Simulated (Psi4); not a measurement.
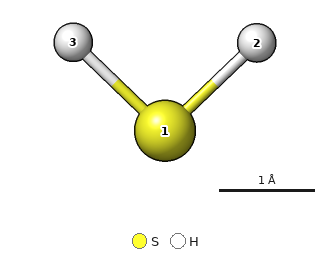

**Figure 1.** The input geometry (ball-and-stick view, seen on its broad side; atoms are numbered from 1 in the order of the input).

# Run report: H$_{2}$S, property calculation

System: H$_{2}$S, SMILES S.
Method: HF/cc-pVTZ, RHF (Psi4 1.11).

The geometry comes from this level: PBE0-D4/def2-TZVP.

## Input (h2s.inp)
```
memory 1600 MB

molecule {
  0 1
  S      0.495500    -0.280600     0.243900
  H      0.097900     0.997700     0.162400
  H     -0.593400    -0.717100    -0.406300
  symmetry c1
}

set {
  basis cc-pVTZ
  puream true
  scf_type pk
}

energy_value, wavefunction = energy('hf', return_wfn=True)
oeprop(wavefunction, 'DIPOLE', 'QUADRUPOLE', 'MULLIKEN_CHARGES', 'LOWDIN_CHARGES', title='HF')
print_variables()
```

Hardware: 1 thread of AMD EPYC (Zen 5), 16 GiB of memory available, shared host.

Launched with:
```bash
psi4 h2s.inp h2s.out -n 1
```

## Output
```
Psi4 1.11 release

   => Loading Basis Set <=

    Name: CC-PVTZ
    Role: ORBITAL
    Keyword: BASIS

         ---------------------------------------------------------
                                   SCF
                              RHF Reference
                        1 Threads,   1525 MiB Core
         ---------------------------------------------------------

  ==> Geometry <==

    Molecular point group: c1
    Full point group: Cs

    Geometry (in Angstrom), charge = 0, multiplicity = 1:

       Center              X                  Y                   Z               Mass
    ------------   -----------------  -----------------  -----------------  -----------------
         S            0.049072072039    -0.025073673306    -0.000000000000    31.972071174400
         H           -0.338250508048     1.258966870818     0.000000000000     1.007825032230
         H           -1.218503620633    -0.463533891964     0.000000000000     1.007825032230

  Running in c1 symmetry.

  Rotational constants: A =     10.29695  B =      8.94035  C =      4.78541 [cm^-1]
  Rotational constants: A = 308694.88861  B = 268024.90861  C = 143462.94285 [MHz]
  Nuclear repulsion =   12.899079478906822

  Charge       = 0
  Multiplicity = 1
  Electrons    = 18
  Nalpha       = 9
  Nbeta        = 9

  ==> Algorithm <==

  SCF Algorithm Type is PK.
  DIIS enabled.
  MOM disabled.
  Fractional occupation disabled.
  Guess Type is SAD.
  Energy threshold   = 1.00e-06
  Density threshold  = 1.00e-06
  Integral threshold = 1.00e-12

  ==> Primary Basis <==

  Basis Set: CC-PVTZ
    Blend: CC-PVTZ
    Number of shells: 24
    Number of basis functions: 62
    Number of Cartesian functions: 69
    Spherical Harmonics?: true
    Max angular momentum: 3

  ==> Integral Setup <==

  Using in-core PK algorithm.
   Calculation information:
      Number of atoms:                   3
      Number of AO shells:              24
      Number of primitives:             76
      Number of atomic orbitals:        69
      Number of basis functions:        62

      Integral cutoff                 1.00e-12
      Number of threads:                 1

  Performing in-core PK
  Using 3816162 doubles for integral storage.
  We computed 45150 shell quartets total.
  Whereas there are 45150 unique shell quartets.

  ==> DiskJK: Disk-Based J/K Matrices <==

    J tasked:                  Yes
    K tasked:                  Yes
    wK tasked:                  No
    Memory [MiB]:             1144
    Schwarz Cutoff:          1E-12

  Minimum eigenvalue in the overlap matrix is 3.0110824603E-03.
  Reciprocal condition number of the overlap matrix is 6.4788511126E-04.
    Using symmetric orthogonalization.

  ==> Pre-Iterations <==

  SCF Guess: Superposition of Atomic Densities via on-the-fly atomic UHF (no occupation information).

   -------------------------
    Irrep   Nso     Nmo
   -------------------------
     A         62      62
   -------------------------
    Total      62      62
   -------------------------

  ==> Iterations <==

                        Total Energy        Delta E     RMS |[F,P]|

   @RHF iter SAD:  -398.43351367638564   -3.98434e+02   0.00000e+00
   @RHF iter   1:  -398.67924529844186   -2.45732e-01   3.39451e-03 DIIS/ADIIS
   @RHF iter   2:  -398.70870578281557   -2.94605e-02   1.26003e-03 DIIS/ADIIS
   @RHF iter   3:  -398.71221177219741   -3.50599e-03   3.15035e-04 DIIS/ADIIS
   @RHF iter   4:  -398.71285841806161   -6.46646e-04   5.80611e-05 DIIS
   @RHF iter   5:  -398.71288035786876   -2.19398e-05   8.38625e-06 DIIS
   @RHF iter   6:  -398.71288068767575   -3.29807e-07   2.10783e-06 DIIS
   @RHF iter   7:  -398.71288071303002   -2.53543e-08   4.37166e-07 DIIS
  Energy and wave function converged.

  ==> Post-Iterations <==

    Orbital Energies [Eh]
    ---------------------

    Doubly Occupied:

       1A    -91.963138     2A     -8.966206     3A     -6.647451
       4A     -6.646669     5A     -6.645395     6A     -0.979387
       7A     -0.587174     8A     -0.499500     9A     -0.384018

    Virtual:

      10A      0.128903    11A      0.152395    12A      0.295909
      13A      0.361491    14A      0.439610    15A      0.446486
      16A      0.476354    17A      0.503285    18A      0.512203
      19A      0.528136    20A      0.636654    21A      0.807011
      22A      0.861092    23A      1.013356    24A      1.031342
      25A      1.085006    26A      1.117544    27A      1.388176
      28A      1.427057    29A      1.791713    30A      1.805380
      31A      1.819957    32A      1.882274    33A      1.895369
      34A      1.948231    35A      2.040969    36A      2.083774
      37A      2.134632    38A      2.137998    39A      2.205648
      40A      2.217774    41A      2.309566    42A      2.570450
      43A      2.836670    44A      2.869874    45A      2.975854
      46A      3.466087    47A      3.517571    48A      3.545524
      49A      3.676983    50A      3.947028    51A      3.948196
      52A      3.972918    53A      3.978626    54A      4.088422
      55A      4.285533    56A      4.296102    57A      4.316553
      58A      4.594410    59A      4.606917    60A      4.607501
      61A      5.194441    62A      6.240164

    Final Occupation by Irrep:
              A
    DOCC [     9 ]
    NA   [     9 ]
    NB   [     9 ]

  @RHF Final Energy:  -398.71288071303002

   => Energetics <=

    Nuclear Repulsion Energy =             12.8990794789068222
    One-Electron Energy =                -576.5860579155787491
    Two-Electron Energy =                 164.9740977236419042
    Total Energy =                       -398.7128807130300174

Computation Completed

Properties will be evaluated at   0.000000,   0.000000,   0.000000 [a0]

Properties computed using the SCF density matrix

 Multipole Moments:

 ------------------------------------------------------------------------------------
     Multipole            Electronic (a.u.)      Nuclear  (a.u.)        Total (a.u.)
 ------------------------------------------------------------------------------------

 L = 1.  Multiply by 2.5417464519 to convert [e a0] to [Debye]
 Dipole X            :          1.0534518           -1.4581145           -0.4046628
 Dipole Y            :         -0.5382458            0.7450325            0.2067867
 Dipole Z            :          0.0000000            0.0000000            0.0000000
 Magnitude           :                                                    0.4544367

 ------------------------------------------------------------------------------------

	total time  =          1 seconds =       0.02 minutes

Properties will be evaluated at   0.000000,   0.000000,   0.000000 [a0]

Properties computed using the HF density matrix

 Multipole Moments:

 ------------------------------------------------------------------------------------
     Multipole            Electronic (a.u.)      Nuclear  (a.u.)        Total (a.u.)
 ------------------------------------------------------------------------------------

 L = 1.  Multiply by 2.5417464519 to convert [e a0] to [Debye]
 Dipole X            :          1.0534518           -1.4581145           -0.4046628
 Dipole Y            :         -0.5382458            0.7450325            0.2067867
 Dipole Z            :          0.0000000            0.0000000            0.0000000
 Magnitude           :                                                    0.4544367

 L = 2.  Multiply by 1.3450342976 to convert [e a0^2] to [Debye ang]
 Quadrupole XX       :        -15.6772484            5.8483099           -9.8289385
 Quadrupole XY       :         -0.0597639            0.4259740            0.3662101
 Quadrupole XZ       :         -0.0000000           -0.0000000           -0.0000000
 Quadrupole YY       :        -15.7629015            6.4633426           -9.2995589
 Quadrupole YZ       :         -0.0000000           -0.0000000           -0.0000000
 Quadrupole ZZ       :        -12.3826085            0.0000000          -12.3826085
 Traceless XX        :         -1.0696623            1.7444257            0.6747634
 Traceless YY        :         -1.1553154            2.3594585            1.2041431
 Traceless ZZ        :          2.2249777           -4.1038842           -1.8789065

 ------------------------------------------------------------------------------------
  Mulliken Charges: (a.u.)
   Center  Symbol    Alpha    Beta     Spin     Total
       1     S     8.10535  8.10535  0.00000 -0.21069
       2     H     0.44732  0.44732  0.00000  0.10535
       3     H     0.44733  0.44733  0.00000  0.10534

   Total alpha =  9.00000, Total beta =  9.00000, Total charge = -0.00000

  Lowdin Charges: (a.u.)
   Center  Symbol    Alpha    Beta     Spin     Total
       1     S     7.85454  7.85454  0.00000  0.29091
       2     H     0.57274  0.57274  0.00000 -0.14548
       3     H     0.57271  0.57271  0.00000 -0.14543

  Total alpha =  9.00000, Total beta =  9.00000, Total charge = -0.00000

  Variable Map:
  ----------------------------------------------------------------------------
  "CURRENT ENERGY"           =>    -398.712880713030
  "CURRENT REFERENCE ENERGY" =>    -398.712880713030
  "DD SOLVATION ENERGY"      =>       0.000000000000
  "HF KINETIC ENERGY"        =>     398.695385072375
  "HF POTENTIAL ENERGY"      =>    -797.408265785405
  "HF TOTAL ENERGY"          =>    -398.712880713030
  "HF VIRIAL RATIO"          =>       2.000043882225
  "NUCLEAR REPULSION ENERGY" =>      12.899079478907
  "ONE-ELECTRON ENERGY"      =>    -576.586057915579
  "PCM POLARIZATION ENERGY"  =>       0.000000000000
  "PE ENERGY"                =>       0.000000000000
  "SCF ITERATION ENERGY"     =>    -398.712880713030
  "SCF ITERATIONS"           =>       7.000000000000
  "SCF TOTAL ENERGY"         =>    -398.712880713030
  "TWO-ELECTRON ENERGY"      =>     164.974097723642

  Array Variable Map:
  ----------------------------------------------------------------------------
  "CURRENT DIPOLE"           =>      -0.404662750701 ... 0.000000000000 1 by 3
  "HF DIPOLE"                =>      -0.404662750701 ... 0.000000000000 1 by 3
  "HF QUADRUPOLE"            =>      -9.828938519986 ... -12.382608488549 1 by 6
  "SCF DIPOLE"               =>      -0.404662750701 ... 0.000000000000 1 by 3
  "SCF TOTAL ENERGIES"       =>    -398.433513676386 ... -398.712880713030 1 by 8

    Psi4 run time: 0:00:00.72
```

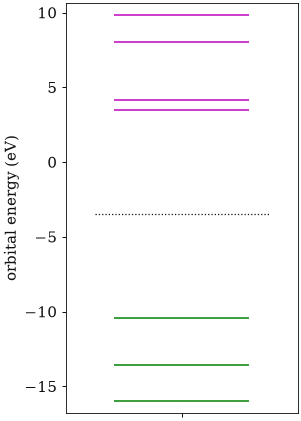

**Figure 2.** Orbital energies near the frontier; the dotted line parts filled from empty levels, and levels within 0.02 eV of each other stand side by side. Highest filled −10.45 eV, lowest empty 3.51 eV, 13.96 eV apart.

## Summary

- outcome: converged
- total energy: −398.712881 hartree
- basis functions: 62
- HOMO: −10.45 eV
- LUMO: 3.51 eV
- dipole moment: 1.16 D
- wall time: 1.2 s
- peak memory: 0.41 GiB
